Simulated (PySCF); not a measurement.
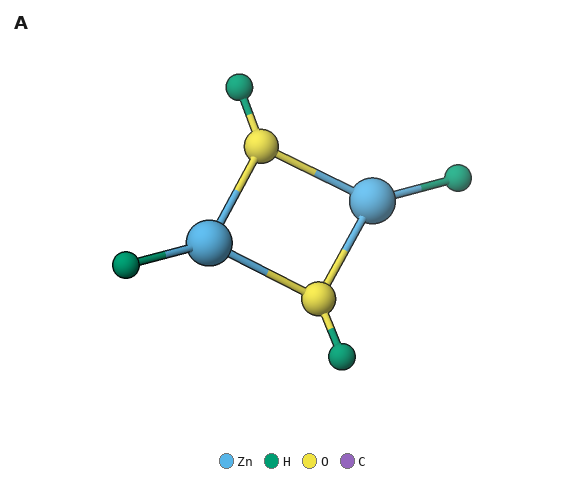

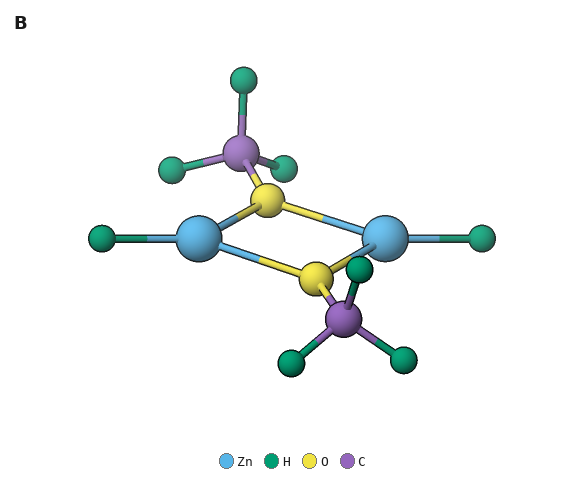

Two related species, optimised with PBE0-D3(BJ)/def2-SVP; properties computed with PySCF 2.14.0. Both: charge 0, singlet.

### What are A and B?

A is (HZn-mu-OH)2, B is (HZn-mu-OMe)2.

Compare them. With B3LYP/def2-SVPD: dipole moment (D), HOMO–LUMO gap (eV), HOMO energy (Kohn–Sham orbital) (eV), lowest vertical singlet excitation (eV), mean static polarisability (bohr³).

```tsv
quantity	A	B
dipole moment (D)	0.05	0.13
HOMO–LUMO gap (eV)	6.94	7.12
HOMO energy (Kohn–Sham orbital) (eV)	−7.66	−7.52
lowest vertical singlet excitation (eV)	6.42	6.13
mean static polarisability (bohr³)	59.7	84.4
```

Each is one conformer, and no frequency run is at hand to confirm it as a minimum.

Run times: 4 timed runs behind this (inputs of 8 to 14 atoms) took 72 s to 4.2 min of wall time each, on one thread of Intel Xeon at 2.5 GHz. The hosts were shared with other jobs, which can slow a run.
